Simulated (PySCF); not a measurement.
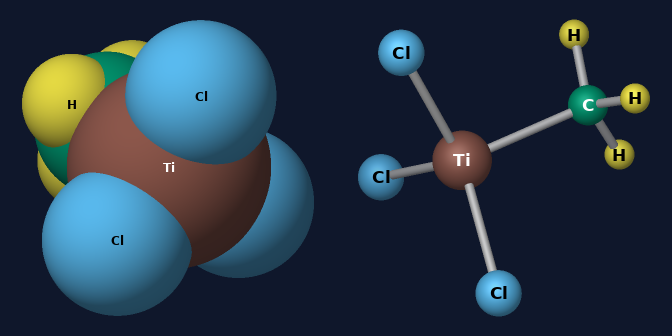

Both panels show the same species.

The species is neutral and a spin singlet. Computed geometry: PBE0-D3(BJ)/def2-SVP optimisation. No frequency run is at hand to confirm it as a minimum.

Question: What is the molecular formula?

Answer: CH₃Cl₃Ti, 8 atoms: 1 carbon, 3 hydrogen, 3 chlorine and 1 titanium.

Question: Give a SMILES string for it.

Answer: [CH3][Ti]([Cl])([Cl])[Cl]

Timing: the PBE0-D3(BJ)/def2-SVP geometry optimisation behind this (8 atoms in its input) took 58 s on one thread of Arm Neoverse V1, with a peak memory of 0.48 GiB. The host was shared, so the time is rough.
